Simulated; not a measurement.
# Si2P3: further runs on a relaxed guess, part 4 of 4

Aim: for this structure of Si2P3, compute bands, density of states and charges, tighten the relaxation, test it by its phonons and see how the gap depends on the functional.

DFT PBE, scalar-relativistic, plane waves, PAW. The steps go on from the part before.

## 9. Level of theory: LDA

The input, input.yaml:

```yaml
crystal:
  lattice:
    - [1.7954439746, 1.0366000454, 17.4328084248]
    - [-1.7954439746, 1.0366000454, 17.4328084248]
    - [0.0, -2.0732001408, 17.4328084219]
  atoms:
    - { symbol: Si, position: [0.7238737783, 0.7238737783, 0.7238737783] }
    - { symbol: Si, position: [0.8770965317, 0.8770965317, 0.8770965317] }
    - { symbol: Si, position: [0.1229034683, 0.1229034683, 0.1229034683] }
    - { symbol: Si, position: [0.2761262217, 0.2761262217, 0.2761262217] }
    - { symbol: P, position: [0.3716560535, 0.3716560535, 0.3716560535] }
    - { symbol: P, position: [0.520464846, 0.520464846, 0.520464846] }
    - { symbol: P, position: [0.479535154, 0.479535154, 0.479535154] }
    - { symbol: P, position: [0.6283439465, 0.6283439465, 0.6283439465] }
    - { symbol: P, position: [0.7668802454, 0.7668802454, 0.7668802454] }
    - { symbol: P, position: [0.2331197546, 0.2331197546, 0.2331197546] }
basis:
  ecutwfc: 420
kpoints:
  mp_grid: { grid: [12, 12, 12] }
  band_path:
    path:
      - [[0.0, 0.0, 0.0], [0.5, 0.5, 0.5], [0.83097613, 0.16902387, 0.5]]
      - [[0.5, -0.16902387, 0.16902387], [0.5, 0.0, 0.0], [0.0, 0.0, 0.0], [0.33451193, -0.33451193, 0.0]]
      - [[0.66548807, 0.0, 0.33451193], [0.5, 0.0, 0.5], [0.0, 0.0, 0.0]]
    npoints: 14
hamiltonian:
  xc: lda
scf:
  occupations: { method: gaussian, width: 0.1 }
  n_extra_bands: 25
output:
  forces: true
  stress: true
  eigenvalues: true
  populations: true
  dos: { projected: true, de: 0.02, nscf_kmesh: { grid: [15, 15, 15] } }
  bader: true
  write_density: true
  write_potential: true
  elf: true
  volumetric_format: npy
```

Started as:

```
dft run input.yaml --threads 4 --pin off --max-ram 8192MiB --backend cpu --events-out ev --progress --plain --runs-dir out
```

The program printed:

```text
Warning: RAYON_NUM_THREADS=4 ignored (pool sized by the plan → 4); use --threads N
basis.fft_grid_basis auto: the FFT boxes are laid along the combinations [[1, -1, 0], [0, 1, 0], [0, -1, 1]] of the cell's own vectors, 3.591, 17.556 and 3.591 Å long. The dense box has 25×120×25 points. Along the cell's own vectors, as sized, it would have 120×120×120, 23.04 times as many. Of the 12 symmetry operations that the crystal satisfies within crystal.symmetry.tolerance (time reversal apart; of a slab, those that keep its plane) the dense box along the cell's own vectors carries 12, and the one as laid loses 8 of those. basis.fft_grid_basis: typed keeps the cell's own vectors: state it where this run's energies or levels are differenced outside the engine with another run's, or held beside a run that keeps those vectors. Those combinations have planes normal to reciprocal vector 3, as the cell's own vectors have. Each planar average written beside output.write_density, output.write_potential has a row for each plane of the box: 25. The volumetric files lie along those combinations, not along the cell's own vectors: a cube or XSF file states them, and fields.json those of NumPy files.
scf.n_extra_bands = 25 over 23 filled bands (N_el = 46.0): the run solves 48 bands
Engine: dft, x86_64-unknown-linux-gnu
Pseudopotentials: kind: paw
Pseudopotential: Si, paw, valence charge 4, recommended cutoff 420 eV (normal), Si.paw
Pseudopotential: P, paw, valence charge 5, recommended cutoff 420 eV (normal), P.paw
Functional definition: SPW92
  exchange = slater_x
  correlation = pw_c
Crystal: 10 atoms, lattice volume = 194.671 Å³
Basis set: ecut = 420 eV, 3731 PW (Γ), FFT grids on a1−a2, a2, −a2+a3
Bands: 48, of which v1, the nominal top of the filled ones, is band 23 counted from 1 (22 counted from 0)
Symmetry: 12 space group operations
Space group: R-3m (ITA 166), of the structure as read, at distance tolerance 5.8e-5 Å
k-points: 189 of 1728
Non-local potential: Si, projectors of the file, l = 0: 2, l = 1: 2, l = 2: 2
Non-local potential: P, projectors of the file, l = 0: 2, l = 1: 2, l = 2: 2
PAW form: soft (Blöchl's): semilocal exchange-correlation on the pseudo side does not see the compensation charge
PAW frozen core: Si, regenerated for the run's functional, and the local potential with it (the file was generated under x = pbe(κ = 0.804, μ = 0.2195149727645171), c = pbe(β = 0.06672455060314922))
PAW frozen core: P, regenerated for the run's functional, and the local potential with it (the file was generated under x = pbe(κ = 0.804, μ = 0.2195149727645171), c = pbe(β = 0.06672455060314922))
PAW one-centre angular grid: Si, 110 points (default); XC on 64 Gauss nodes
PAW one-centre angular grid: P, 110 points (default); XC on 64 Gauss nodes
Initial density: superposition of atomic densities (neutral atoms: chi_scale 0, normalization atom), corrected by the library's trained network
Initial wavefunctions: pseudopotential atomic-orbital guess
Functional: x = slater, c = lda
SCF iter   1: F=—  HF=-6791.180144 eV  |F-HF|=—  |Δ(HF+E_count)|=         —  Δρ=4.61e-3  dr2=4.37e-2  ethr=1.77e-3  ⟨swp⟩=8.4  Hψ=57441  notcnv=0  defer=1276
preconditioner: auto → LDOS  [metal: Δε(μ)=0.008 eV  Ē_g=11.131 eV  σ=0.100 eV  W_gap=0.04  n_scr=34 (ndim 8)  ℏωp=18.1 eV  f_vac=0.029  D(μ)=1.96/eV (n_scr^D=6)  β→1.0]
SCF iter   2: F=—  HF=-6791.175445 eV  |F-HF|=—  |Δ(HF+E_count)|=   4.70e-3  Δρ=1.65e-3  dr2=1.37e-2  ethr=9.49e-5  ⟨swp⟩=2.5  Hψ=14575  notcnv=0  defer=1530
SCF iter   3: F=—  HF=-6791.172389 eV  |F-HF|=—  |Δ(HF+E_count)|=   3.06e-3  Δρ=7.76e-4  dr2=3.75e-3  ethr=2.98e-5  ⟨swp⟩=2.0  Hψ=9463  notcnv=0  defer=1530
SCF iter   4: F=—  HF=-6791.171562 eV  |F-HF|=—  |Δ(HF+E_count)|=   8.27e-4  Δρ=2.12e-4  dr2=5.18e-4  ethr=8.16e-6  ⟨swp⟩=2.1  Hψ=8495  notcnv=0  defer=1530
SCF iter   5: F=—  HF=-6791.171473 eV  |F-HF|=—  |Δ(HF+E_count)|=   8.87e-5  Δρ=6.03e-5  dr2=2.09e-5  ethr=1.13e-6  ⟨swp⟩=2.8  Hψ=9848  notcnv=0  defer=1530
SCF iter   6: F=—  HF=-6791.171491 eV  |F-HF|=—  |Δ(HF+E_count)|=   1.77e-5  Δρ=2.02e-5  dr2=1.98e-6  ethr=4.55e-8  ⟨swp⟩=2.2  Hψ=9282  notcnv=0  defer=1526
SCF iter   7: F=—  HF=-6791.171491 eV  |F-HF|=—  |Δ(HF+E_count)|=   3.54e-7  Δρ=5.26e-6  dr2=2.06e-7  ethr=4.31e-9  ⟨swp⟩=2.3  Hψ=9730  notcnv=0  defer=1526
SCF iter   8: F=-6791.171491 eV  HF=-6791.171491 eV  |F-HF|=3.75e-9  |Δ(HF+E_count)|=   1.09e-8  Δρ=1.26e-6  dr2=5.81e-9  ethr=2.17e-10  ⟨swp⟩=21.1  Hψ=83354  notcnv=0
SCF 1 converged in 8 iterations: F = -6791.171491 eV  dr2 = 5.81e-9
NSCF: frozen V_eff on 101 k-points
NSCF: frozen V_eff on 344 k-points
SCF converged after 8 iterations
Free energy (F): -6791.171491 eV
Harris-Foulkes:  -6791.171491 eV  (|F-HF|=3.75e-9)
Internal energy: -6791.161561 eV  (E = F + TS)
E sigma→0 (E₀):  -6791.166526 eV
Entropy (-TS):   -0.009930 eV (-0.993 meV/atom)
Fermi energy:    6.869651 eV
--- Per-component energies (eV) ---
  E_band       = 27.445100
  E_kinetic    = 591.585336
  E_local      = -1163.904156  (includes V_loc(G=0)·N_el)
  E_nonlocal   = 314.825803
  E_hartree    = 451.278006
  E_xc         = -588.393116
  E_vxc        = -556.767589  (∫ρ·V_xc dr)
  E_paw        = -5184.209923  (= ΣΔE_a)
  E_vpaw       = -60.849892  (= ΣTr[D̂ρ^β])
  E_aug_tail   = 0.000042  (compensation charges beyond the density's cutoff)
  E_ewald      = -1213.384984
  E_core_change = 1.041432  (= ΣΔE_core)
  E_smearing   = -0.009930  (= −TS)
  E_closure    = 0.000000  (closes the sum)
  Σ components = -6791.171491   (vs F -6791.171491, Δ=0.00e0)
--- Forces (eV/Å), atoms counted from 1 ---
  atom   1  Si     0.00000000    -0.00000000     0.00814921
  atom   2  Si     0.00000000    -0.00000000     0.04154683
  atom   3  Si     0.00000000     0.00000000    -0.04154683
  atom   4  Si     0.00000000     0.00000000    -0.00814921
  atom   5  P      0.00000000    -0.00000000     0.18859225
  atom   6  P      0.00000000     0.00000000    -0.07584003
  atom   7  P      0.00000000    -0.00000000     0.07584003
  atom   8  P      0.00000000     0.00000000    -0.18859225
  atom   9  P      0.00000000    -0.00000000     0.06483690
  atom  10  P      0.00000000     0.00000000    -0.06483690
  max |Σ_I F_I| component: 2.78e-17 eV/Å
--- Stress (GPa, compression-positive) ---
       -3.843841       0.000000      -0.000000
        0.000000      -3.843841      -0.000000
       -0.000000      -0.000000      -3.635178
  P = ⅓ Tr σ = -3.7743 GPa (-37.743 kbar)
--- Band table (eV; the first three rows and the last of 189) ---
  k-point 0: bands = ["-7.9521", "-7.4462", "-6.8296", "-6.5738", "-5.1636", "-3.5105", "-1.1544", "0.5532", "1.9964", "4.3998", "4.7119", "4.8357", "4.8357", "4.8484", "4.8484", "4.9496", "4.9496", "5.5042", "5.5042", "5.6124", "5.6124", "6.2128", "6.2128", "8.2687", "8.3824", "8.5168", "8.5304", "8.9478", "9.1698", "9.1698", "9.2728", "9.2728", "9.4876", "9.6842", "10.0505", "10.0505", "10.4680", "10.9382", "10.9382", "12.4896", "12.8302", "12.8841", "12.8841", "13.0433", "13.0433", "14.3930", "14.3930", "14.6271"]
  k-point 1: bands = ["-7.8639", "-7.3542", "-6.7430", "-6.4834", "-5.1007", "-3.4515", "-1.1163", "0.5822", "2.0193", "3.9281", "4.0919", "4.2441", "4.3734", "4.4491", "4.6262", "4.6845", "4.7807", "4.7907", "5.1345", "5.3393", "5.8286", "5.9594", "6.5760", "8.5656", "8.6738", "8.8638", "8.9553", "9.1915", "9.3698", "9.3978", "9.5413", "9.6449", "9.8442", "9.9246", "10.2168", "10.2296", "10.5370", "10.7563", "10.9987", "11.8438", "12.8556", "12.9819", "13.0391", "13.2600", "13.3299", "13.6309", "14.0719", "14.3964"]
  k-point 2: bands = ["-7.6027", "-7.0807", "-6.4870", "-6.2148", "-4.9215", "-3.2894", "-1.0329", "0.6043", "1.9506", "2.4716", "2.7712", "3.0671", "3.3585", "3.8604", "3.9781", "4.1336", "4.4096", "4.6024", "4.7286", "4.9282", "5.2964", "5.9925", "6.9314", "8.0425", "8.1740", "8.6011", "9.1057", "9.3793", "9.8604", "10.1481", "10.1807", "10.3576", "10.5561", "10.6931", "10.8448", "11.0428", "11.2326", "11.3808", "11.5014", "11.6258", "12.3922", "12.6965", "13.1135", "13.2780", "13.4742", "13.8221", "13.9706", "14.2475"]
  k-point 188: bands = ["-7.9514", "-7.4507", "-6.8013", "-6.6030", "-5.1528", "-3.5253", "-1.1025", "0.4075", "2.2707", "3.7792", "4.8368", "4.8368", "4.8474", "4.8474", "4.9493", "4.9493", "5.2622", "5.5074", "5.5074", "5.6090", "5.6090", "6.2133", "6.2133", "8.0888", "8.3647", "8.4815", "8.5249", "8.9930", "9.1813", "9.1813", "9.2575", "9.2575", "9.4916", "9.5434", "10.0573", "10.0573", "10.9343", "10.9343", "11.3413", "11.4055", "12.8842", "12.8842", "13.0488", "13.0488", "13.5565", "14.0505", "14.2984", "14.2984"]
--- Löwdin populations: 10 sites ---
  site symbol       q [e]
     0     Si      3.6842
     1     Si      3.7638
     2     Si      3.7638
     3     Si      3.6842
     4      P      5.1075
     5      P      4.9978
     6      P      4.9978
     7      P      5.1075
     8      P      5.1136
     9      P      5.1136
  spilling = 0.014487 (of n_electrons = 46.000000)
--- Bader charges: 10 sites ---
  site symbol  charge [e]  shift [e]
     0     Si      1.5174     0.0251
     1     Si      1.4454     0.0100
     2     Si      1.4455     0.0100
     3     Si      1.5174     0.0251
     4      P     -1.0835     0.0173
     5      P     -0.6772     0.0039
     6      P     -0.6772     0.0039
     7      P     -1.0836     0.0173
     8      P     -1.2020     0.0139
     9      P     -1.2020     0.0139
  estimated error of the sums over rays = 4.2e-4 e
```

Run time: 55 s. Hardware: 4 threads of Intel Xeon 6975P-C (Granite Rapids), shared host; peak memory 2.2 GiB.

By site:

| atom | Löwdin electrons | Bader charge (e) | Bader volume (Å³) |
| --- | --- | --- | --- |
| Si1 | 3.68 | +1.52 | 11.7 |
| Si2 | 3.76 | +1.45 | 9.7 |
| Si3 | 3.76 | +1.45 | 9.7 |
| Si4 | 3.68 | +1.52 | 11.7 |
| P5 | 5.11 | -1.08 | 32.3 |
| P6 | 5.00 | -0.68 | 20.5 |
| P7 | 5.00 | -0.68 | 20.5 |
| P8 | 5.11 | -1.08 | 32.3 |
| P9 | 5.11 | -1.20 | 23.0 |
| P10 | 5.11 | -1.20 | 23.0 |

The Löwdin counts miss 0.67 of the 46 electrons, which the atomic orbitals do not span, so they are no charges.

bands.tsv at the labelled points (eV, zero at the Fermi level; the bands nearest the Fermi level):

```
point  band 20  band 21  band 22  band 23  band 24  band 25  band 26  band 27
    Γ    -1.26    -1.26    -0.66    -0.66     1.40     1.51     1.65     1.66
    T    -1.26    -1.26    -0.66    -0.66     1.22     1.50     1.61     1.66
   H2    -2.45    -2.43    -2.13    -1.46     0.88     1.01     2.22     2.30
   H0    -2.45    -2.43    -2.13    -1.46     0.88     1.01     2.22     2.30
    L    -2.57    -2.28    -1.28    -0.37    -0.09    -0.03     0.39     0.51
    Γ    -1.26    -1.26    -0.66    -0.66     1.40     1.51     1.65     1.66
   S0    -2.44    -2.44    -2.13    -1.46     0.88     1.01     2.25     2.27
   S2    -2.44    -2.44    -2.13    -1.46     0.88     1.01     2.25     2.27
    F    -2.64    -2.23    -1.28    -0.44    -0.09     0.01     0.40     0.54
    Γ    -1.26    -1.26    -0.66    -0.66     1.40     1.51     1.65     1.66
```

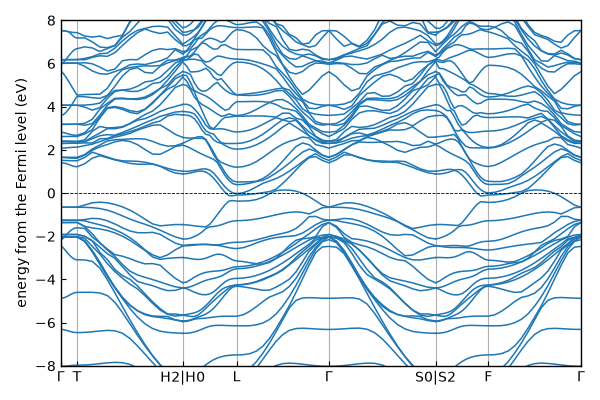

Bands along the path. Deeper bands lie below the window drawn.

Counts of states by energy window (eV from the Fermi level), total and by projection:

```
from  to  total  Si 3s  Si 3p  P 3s  P 3p
  -8  -7   2.57   0.62   0.42  0.48  1.03
  -7  -6   2.29   0.32   0.56  0.32  1.07
  -6  -5   4.00   0.20   1.34  0.23  2.19
  -5  -4   5.01   0.19   1.71  0.31  2.74
  -4  -3   5.65   0.11   1.73  0.32  3.38
  -3  -2   5.46   0.08   1.12  0.43  3.70
  -2  -1   4.31   0.06   0.42  0.23  3.49
  -1   0   1.76   0.10   0.14  0.05  1.37
   0   1   2.41   0.48   0.37  0.13  1.07
   1   2   4.61   0.81   0.93  0.41  1.71
   2   3   6.08   0.52   1.70  0.51  1.92
   3   4   7.10   0.39   2.35  0.45  2.04
   4   5   6.36   0.19   1.81  0.33  1.68
   5   6   4.88   0.11   1.15  0.19  1.11
```

Below -8 eV lie 15 or so more states.

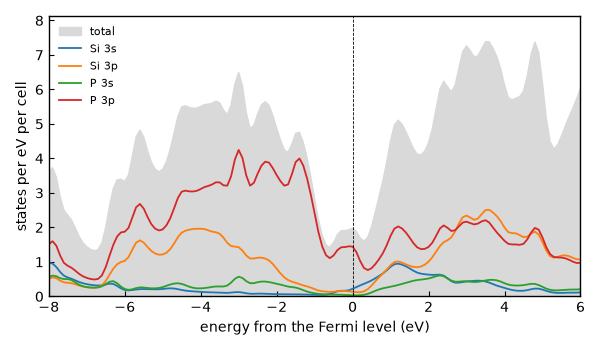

Total and projected density of states, smoothed over about 0.40 eV.

The maps below are laid out on this run's own conventional cell (a, b, c = 3.591, 3.591, 52.298 Å).

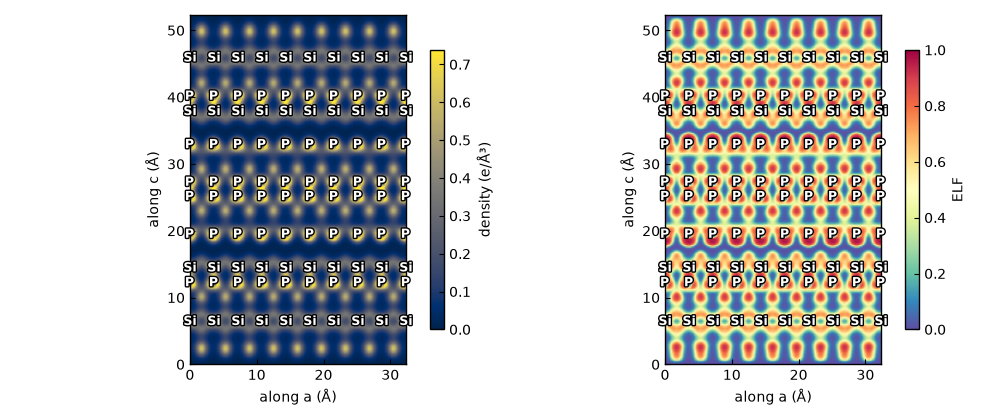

Density (left) and ELF (right) in a lattice plane of the grid's cell (edges 3.59 and 52.30 Å, at 0.000 of the third edge), which holds Si and P. Only atoms in the plane are labelled; the density scale stops at 0.74 e/Å³. Both are smooth fields of the valence electrons: close to the nuclei they are not physical.

Maxima of ELF outside the ion cores: 0.97 beside P, off the lines to its neighbours, 0.7 Å from P; 0.93 in the shell around P, 0.7 Å from P; 0.93 on the P–Si line, 1.1 Å from P.

## 10. The levels side by side

| level | gap (eV) | pressure (GPa) | CPU time | against the first |
| --- | --- | --- | --- | --- |
| PBE | 0.00 | 0.0 | 3.5 min | × 1 |
| LDA | 0.00 | -3.8 | 3.6 min | × 1 |

All at the geometry relaxed with the first.

## 11. Outcome

What follows sums up all 4 parts.

```
                       quantity                                  value
                            gap                           none (metal)
      states at the Fermi level                   2.56 per eV per cell
                  Bader charges  Si +1.63 to +1.74, P -1.35 to -0.77 e
                      gap (LDA)                           none (metal)
states at the Fermi level (LDA)                   3.34 per eV per cell
            Bader charges (LDA)  Si +1.45 to +1.52, P -1.20 to -0.68 e
```

In words: Bands cross the Fermi level: a metal at this level of theory. Of the projected weight within 0.25 eV of the Fermi level, the largest part is P 3p (78 %). Charge transfer between the atoms is strong (Bader charges up to 1.7 e). All levels find a metal. At this fixed cell LDA gives -3.8 GPa, so it would relax to a smaller volume.
